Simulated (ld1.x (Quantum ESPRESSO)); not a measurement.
# P: generating and testing an RRKJ potential

Aim: build the potential from the settings below, then test how well it stands in for the atom: other configurations, scattering, ghost states and the plane-wave cutoff that it needs.

Method: ld1.x (Quantum ESPRESSO) 7.5, PBE, scalar-relativistic.

## (1) Starting point

The settings as typed:

| Item | Value |
| --- | --- |
| element | phosphorus (P, Z = 15) |
| type | norm-conserving RRKJ (Kleinman–Bylander form) |
| frozen core | [He] |
| valence charge | 13 |
| reference configuration | 2s2 2p6 3s2 3p3 |
| partial waves | 2s (bound): rc 0.45 bohr; 2p (bound): rc 0.90 bohr; 3d channel at 0.05 Ry: rc 0.75 bohr |
| occupied shells without a wave | 3p, 3s |
| local potential | the d channel |
| core correction | not asked for |

## (2) The generation run

Input file P.in:

```
 &input
   title='P', zed=15., rel=1, dft='PBE', iswitch=3,
   config='[Ne] 3s2 3p3 3d-2',
   nld=3, rlderiv=1.00, eminld=-15.0, emaxld=5.0, deld=0.04
 /
 &inputp
   pseudotype=2, tm=.false., lloc=2,
   nlcc=.false.,
   file_pseudopw='P.UPF', file_wfcaegen='ae.wfc', file_wfcncgen='nc.wfc', file_beta='beta', file_chi='chi'
 /
3
2S  1  0   2.00   0.00  0.45  0.45  0.0
2P  2  1   6.00   0.00  0.90  0.90  0.0
3D  3  2  -2.00   0.05  0.75  0.75  0.0
 &test
   configts(1)='2s2 2p6 3s2 3p3'
 /
```

Command:

```
ld1.x < P.in > P.out
```

What the program wrote to P.out (without the banner and most projector matrices):

```text
     Program LD1 v.7.5
     --------------------------- All-electron run ----------------------------

     P
     scalar relativistic calculation

     atomic number is 15.00
     dft =PBE   lsd =0 sic =0 latt =0  beta=0.20 tr2=1.0E-14
     Exchange-correlation= PBE
                           (   1   4   3   4   0   0   0)
     mesh =1147 r(mesh) = 101.18493 a.u. xmin = -7.00 dx = 0.01250
     1 Ry =  13.60569312 eV, c = 137.03599908

     n l     nl                  e(Ry)          e(Ha)          e(eV)
     1 0     1S 1( 2.00)      -153.1838       -76.5919     -2084.1715
     2 0     2S 1( 2.00)       -12.7881        -6.3941      -173.9915
     2 1     2P 1( 6.00)        -9.1501        -4.5751      -124.4937
     3 0     3S 1( 2.00)        -1.0267        -0.5134       -13.9693
     3 1     3P 1( 3.00)        -0.4047        -0.2024        -5.5068

     final scf error:  5.1E-15 reached in  24 iterations

     Etot =    -683.805637 Ry,    -341.902819 Ha,   -9303.649656 eV

     Ekin =     685.944791 Ry,     342.972395 Ha,    9332.754320 eV
     Encl =   -1630.856241 Ry,    -815.428120 Ha,  -22188.929539 eV
     Eh   =     307.091979 Ry,     153.545990 Ha,    4178.199232 eV
     Exc  =     -45.986166 Ry,     -22.993083 Ha,    -625.673668 eV

     normalization and overlap integrals

     s(1S/1S) =  1.000000  <r> =   0.1036  <r2> =    0.0144  r(max) =   0.0675
     s(2S/2S) =  1.000000  <r> =   0.5197  <r2> =    0.3221  r(max) =   0.4187
     s(2P/2P) =  1.000000  <r> =   0.4853  <r2> =    0.2957  r(max) =   0.3559
     s(3S/3S) =  1.000000  <r> =   1.8959  <r2> =    4.1855  r(max) =   1.5753
     s(3P/3P) =  1.000000  <r> =   2.3728  <r2> =    6.7870  r(max) =   1.8302

     ------------------------ End of All-electron run ------------------------

     --------------------- Generating NC pseudopotential ---------------------

      Generating local pot.: lloc=2, matching radius rcloc =   0.7500

      Wfc   2S  rcut= 0.446  Estimated cut-off energy=      624.48 Ry
      This function has    0 nodes for 0 < r <    0.446

      Wfc   2P  rcut= 0.898  Estimated cut-off energy=      226.00 Ry
      This function has    0 nodes for 0 < r <    0.898

     ------------------- End of pseudopotential generation -------------------

     [... the all-electron block is printed once more ...]


     Computing logarithmic derivative in   0.99822
     Computing logarithmic derivative in   0.99822
     Computing the partial wave expansion
     R is outside the sphere for l=    0 j= 0.00
     R is outside the sphere for l=    1 j= 0.00
       no projector for channel:   2

     ---------------------- Testing the pseudopotential ----------------------

     P
     scalar relativistic calculation

     atomic number is 15.00   valence charge is 13.00
     dft =PBE   lsd =0 sic =0 latt =0  beta=0.20 tr2=1.0E-14
     mesh =1147 r(mesh) = 101.18493 xmin = -7.00 dx = 0.01250

     n l     nl             e AE (Ry)        e PS (Ry)    De AE-PS (Ry)
     1 0     2S   1( 2.00)      -12.78814      -12.78816        0.00002
     2 1     2P   1( 6.00)       -9.15012       -9.15012        0.00000
     2 0     3S   1( 2.00)       -1.02672       -1.03060        0.00387
     3 1     3P   1( 3.00)       -0.40475       -0.38134       -0.02341  !

     eps = 4.0E-15  iter = 28

     Etot =    -683.805637 Ry,    -341.902819 Ha,   -9303.649656 eV
     Etotps =  -243.128917 Ry,    -121.564458 Ha,   -3307.937428 eV

     Ekin =     160.491221 Ry,      80.245610 Ha,    2183.594297 eV
     Encl =    -523.640120 Ry,    -261.820060 Ha,   -7124.486775 eV
     Ehrt =     166.866895 Ry,      83.433448 Ha,    2270.339771 eV
     Ecxc =     -24.997061 Ry,     -12.498531 Ha,    -340.102343 eV
     Epseu=     -21.849852 Ry,     -10.924926 Ha,    -297.282378 eV

     ---------------------- End of pseudopotential test ----------------------
```

Wall time 1.1 s (1 thread of Neoverse-V2, shared host). This counts the later configuration tests of the new file too.

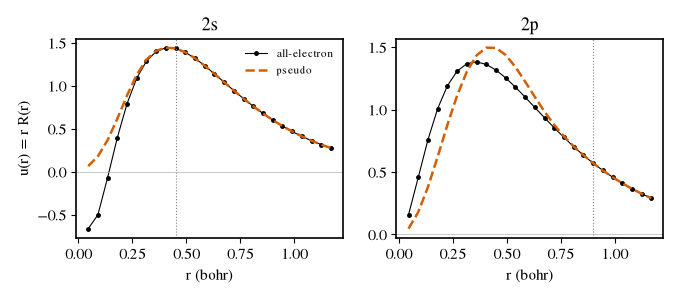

All-electron and pseudo partial waves (2s, 2p), with the matching radii dotted. The curves join 26 sampled radii.

## (3) Transferability test

Input file P.test.in:

```
 &input
   title='P', zed=15., rel=1, dft='PBE', iswitch=2,
   config='[Ne] 3s2 3p3 3d-2'
 /
 &test
   file_pseudo='P.UPF', nconf=8,
   configts(1)='2s2 2p6 3s2 3p3',
   configts(2)='2s2 2p6 3s2 3p2',
   configts(3)='2s2 2p6 3s2 3p1',
   configts(4)='2s2 2p6 3s2 3p0',
   configts(5)='2s2 2p5 3s2 3p3',
   configts(6)='2s2 2p6 3s1 3p4',
   configts(7)='2s2 2p6 3s1 3p0',
   configts(8)='2s2 2p6 3s2 3p2.5'
 /
```

Command:

```
ld1.x < P.test.in > P.test.out
```

P.test.out, the pseudopotential blocks:

```text
     ---------------------- Testing the pseudopotential ----------------------

     P
     scalar relativistic calculation

     atomic number is 15.00   valence charge is 13.00
     dft =PBE   lsd =0 sic =0 latt =0  beta=0.20 tr2=1.0E-14
     mesh =1147 r(mesh) = 101.18493 xmin = -7.00 dx = 0.01250

     n l     nl             e AE (Ry)        e PS (Ry)    De AE-PS (Ry)
     1 0     2S   1( 2.00)      -12.78814      -12.78816        0.00002
     2 1     2P   1( 6.00)       -9.15012       -9.15012        0.00000
     2 0     3S   1( 2.00)       -1.02672       -1.03060        0.00387
     3 1     3P   1( 3.00)       -0.40475       -0.38134       -0.02341  !

     eps = 5.7E-15  iter = 33

     Etot =    -683.805637 Ry,    -341.902819 Ha,   -9303.649656 eV
     Etotps =  -243.128916 Ry,    -121.564458 Ha,   -3307.937424 eV

     Ekin =     160.491221 Ry,      80.245610 Ha,    2183.594300 eV
     Encl =    -523.640119 Ry,    -261.820060 Ha,   -7124.486772 eV
     Ehrt =     166.866895 Ry,      83.433448 Ha,    2270.339769 eV
     Ecxc =     -24.997061 Ry,     -12.498531 Ha,    -340.102343 eV
     Epseu=     -21.849852 Ry,     -10.924926 Ha,    -297.282378 eV

     ---------------------- End of pseudopotential test ----------------------

     ---------------------- Testing the pseudopotential ----------------------

     P
     [...]
     n l     nl             e AE (Ry)        e PS (Ry)    De AE-PS (Ry)
     1 0     2S   1( 2.00)      -13.56972      -13.54469       -0.02503  !
     2 1     2P   1( 6.00)       -9.93320       -9.90666       -0.02654  !
     2 0     3S   1( 2.00)       -1.71157       -1.70271       -0.00886  !
     3 1     3P   1( 2.00)       -1.04479       -1.00406       -0.04073  !

     eps = 6.7E-15  iter = 33

     Etot =    -683.090526 Ry,    -341.545263 Ha,   -9293.920070 eV
     Etotps =  -242.445742 Ry,    -121.222871 Ha,   -3298.642368 eV
     dEtot_ae =       0.715111 Ry
     dEtot_ps =       0.683174 Ry,   Delta E=       0.031937 Ry

     [...]
     ---------------------- End of pseudopotential test ----------------------

     ---------------------- Testing the pseudopotential ----------------------

     P
     [...]
     n l     nl             e AE (Ry)        e PS (Ry)    De AE-PS (Ry)
     1 0     2S   1( 2.00)      -14.51792      -14.46271       -0.05521  !
     2 1     2P   1( 6.00)      -10.88440      -10.82470       -0.05969  !
     2 0     3S   1( 2.00)       -2.49572       -2.47431       -0.02142  !
     3 1     3P   1( 1.00)       -1.78418       -1.72393       -0.06025  !

     eps = 5.2E-15  iter = 34

     Etot =    -681.683247 Ry,    -340.841624 Ha,   -9274.773072 eV
     Etotps =  -241.088605 Ry,    -120.544302 Ha,   -3280.177574 eV
     dEtot_ae =       2.122390 Ry
     dEtot_ps =       2.040311 Ry,   Delta E=       0.082078 Ry

     [...]
     ---------------------- End of pseudopotential test ----------------------

     ---------------------- Testing the pseudopotential ----------------------

     P
     [...]
     n l     nl             e AE (Ry)        e PS (Ry)    De AE-PS (Ry)
     1 0     2S   1( 2.00)      -15.61064      -15.51759       -0.09305  !
     2 1     2P   1( 6.00)      -11.98189      -11.87965       -0.10223  !
     2 0     3S   1( 2.00)       -3.35247       -3.31656       -0.03591  !
     3 1     3P   1( 0.00)       -2.59815       -2.51380       -0.08435  !

     eps = 5.4E-15  iter = 32

     Etot =    -679.497469 Ry,    -339.748735 Ha,   -9245.034047 eV
     Etotps =  -238.974511 Ry,    -119.487256 Ha,   -3251.413865 eV
     dEtot_ae =       4.308168 Ry
     dEtot_ps =       4.154405 Ry,   Delta E=       0.153763 Ry

     [...]
     ---------------------- End of pseudopotential test ----------------------

     ---------------------- Testing the pseudopotential ----------------------

     P
     [...]
     n l     nl             e AE (Ry)        e PS (Ry)    De AE-PS (Ry)
     1 0     2S   1( 2.00)      -15.06303      -15.06897        0.00595  !
     2 1     2P   1( 5.00)      -11.53444      -11.44920       -0.08524  !
     2 0     3S   1( 2.00)       -1.94490       -1.95600        0.01109  !
     3 1     3P   1( 3.00)       -1.22023       -1.16712       -0.05312  !

     eps = 7.8E-15  iter = 25

     Etot =    -673.492212 Ry,    -336.746106 Ha,   -9163.328355 eV
     Etotps =  -232.852797 Ry,    -116.426398 Ha,   -3168.123699 eV
     dEtot_ae =      10.313425 Ry
     dEtot_ps =      10.276119 Ry,   Delta E=       0.037306 Ry

     [...]
     ---------------------- End of pseudopotential test ----------------------

     ---------------------- Testing the pseudopotential ----------------------

     P
     [...]
     n l     nl             e AE (Ry)        e PS (Ry)    De AE-PS (Ry)
     1 0     2S   1( 2.00)      -12.90101      -12.92880        0.02779  !
     2 1     2P   1( 6.00)       -9.26213       -9.29082        0.02869  !
     2 0     3S   1( 1.00)       -1.07856       -1.08947        0.01091  !
     3 1     3P   1( 4.00)       -0.44625       -0.42602       -0.02023  !

     eps = 6.2E-15  iter = 26

     Etot =    -683.178392 Ry,    -341.589196 Ha,   -9295.115554 eV
     Etotps =  -242.472423 Ry,    -121.236212 Ha,   -3299.005380 eV
     dEtot_ae =       0.627245 Ry
     dEtot_ps =       0.656493 Ry,   Delta E=      -0.029248 Ry

     [...]
     ---------------------- End of pseudopotential test ----------------------

     ---------------------- Testing the pseudopotential ----------------------

     P
     [...]
     n l     nl             e AE (Ry)        e PS (Ry)    De AE-PS (Ry)
     1 0     2S   1( 2.00)      -16.91264      -16.82084       -0.09180  !
     2 1     2P   1( 6.00)      -13.28883      -13.18333       -0.10551  !
     2 0     3S   1( 1.00)       -4.29705       -4.25969       -0.03736  !
     3 1     3P   1( 0.00)       -3.50109       -3.39954       -0.10154  !

     eps = 8.6E-15  iter = 34

     Etot =    -675.675139 Ry,    -337.837569 Ha,   -9193.028591 eV
     Etotps =  -235.188805 Ry,    -117.594402 Ha,   -3199.906703 eV
     dEtot_ae =       8.130498 Ry
     dEtot_ps =       7.940112 Ry,   Delta E=       0.190387 Ry

     [...]
     ---------------------- End of pseudopotential test ----------------------

     ---------------------- Testing the pseudopotential ----------------------

     P
     [...]
     n l     nl             e AE (Ry)        e PS (Ry)    De AE-PS (Ry)
     1 0     2S   1( 2.00)      -13.15603      -13.14400       -0.01203  !
     2 1     2P   1( 6.00)       -9.51858       -9.50596       -0.01262  !
     2 0     3S   1( 2.00)       -1.35452       -1.35185       -0.00267
     3 1     3P   1( 2.50)       -0.71036       -0.67843       -0.03194  !

     eps = 6.3E-15  iter = 35

     Etot =    -683.528192 Ry,    -341.764096 Ha,   -9299.874819 eV
     Etotps =  -242.865284 Ry,    -121.432642 Ha,   -3304.350529 eV
     dEtot_ae =       0.277445 Ry
     dEtot_ps =       0.263632 Ry,   Delta E=       0.013813 Ry

     [...]
     ---------------------- End of pseudopotential test ----------------------
```

Excitation and ionisation energies from 2s2 2p6 3s2 3p3, with the error of the potential.

```tsv
valence configuration	charge	ΔE all-electron (eV)	error AE − PS (meV)
2s2 2p6 3s2 3p2	+1	9.730	+435
2s2 2p6 3s2 3p1	+2	28.877	+1117
2s2 2p6 3s2 3p0	+3	58.616	+2092
2s2 2p5 3s2 3p3	+1	140.321	+508
2s2 2p6 3s1 3p4	0	8.534	-398
2s2 2p6 3s1 3p0	+4	110.621	+2590
2s2 2p6 3s2 3p2.5	+0.5	3.775	+188
```

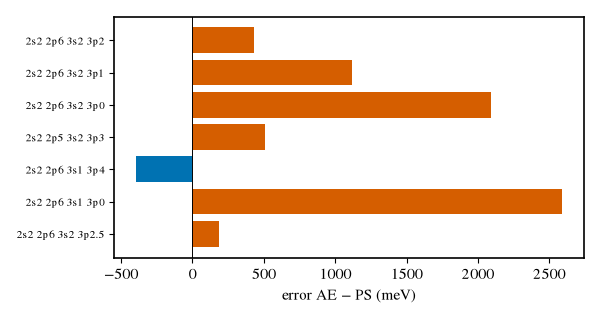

Error of the potential in each test configuration.

## (4) Does it scatter like the atom?

Taken from the files of the generation run. The phase is arctan(r·u′/u) with u = r·R, unwrapped, with energies in Ry. A pole is an energy at which the radial function vanishes at the test radius. The pseudo phase is shifted by a multiple of π to meet the all-electron one at the reference energy. Levels narrower than the energy grid can be missing from the poles. The last column is the largest difference on the grid between −1 and +1 Ry.

| channel | radius (bohr) | reference (Ry) | poles AE | poles PS | window around the reference with phases within 0.05 rad (Ry) | largest difference near zero (rad) |
| --- | --- | --- | --- | --- | --- | --- |
| s | 1.00 | -12.79 | -11.38 | -11.38 | the whole range | 0.005 |
| p | 1.00 | -9.15 | -7.94 | -7.92 | below 1.4 | 0.041 |
| d | 1.00 | 0.05 | none | none | the whole range | 0.000 |

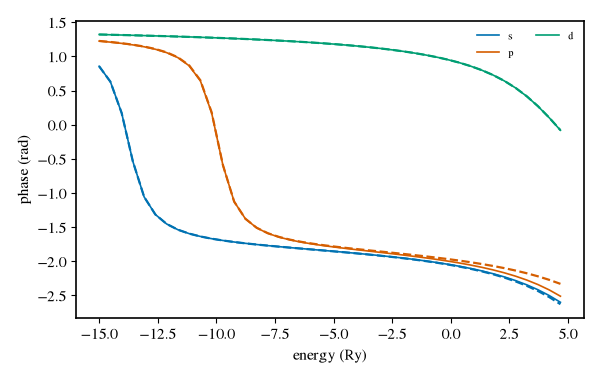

All-electron (solid) and pseudo (dashed) phases against energy.

## (5) Cutoff and ghost test in a Bessel basis

A separate test, outside the generator: the pseudo-atom's Hamiltonian at the reference potential is diagonalised in spherical Bessel functions j_l(qr) that vanish at 20 bohr, with q² up to the cutoff.

Even at 400 Ry an occupied level stays 18 mRy from its reference, so no cutoffs are read. The ghost test is not conclusive.

## (6) What came out

| quantity | value |
| --- | --- |
| cutoffs | not determined |
| bound ghosts | not determined |
| largest miss of a reference level | 319 meV (3p) |
| largest test error (AE − PS) | +2590 meV, for 2s2 2p6 3s1 3p0 |
| largest phase difference near zero energy, channels read | 0.041 rad |

What this shows: Already in the reference configuration the 3p level is off by 319 meV; it has no partial wave or projector of its own. By total energies transferability is poor: the largest error is 2590 meV on 110.6 eV, for 2s2 2p6 3s1 3p0. That test lies far up in energy; among those under 40 eV, nearer to bonding, the largest error is 1117 meV. Even at 400 Ry an occupied level stays 18 mRy from its reference, so no cutoffs are read. Ghosts could not be judged. Of the channels read, p scatters worst near zero energy, by up to 0.04 rad.
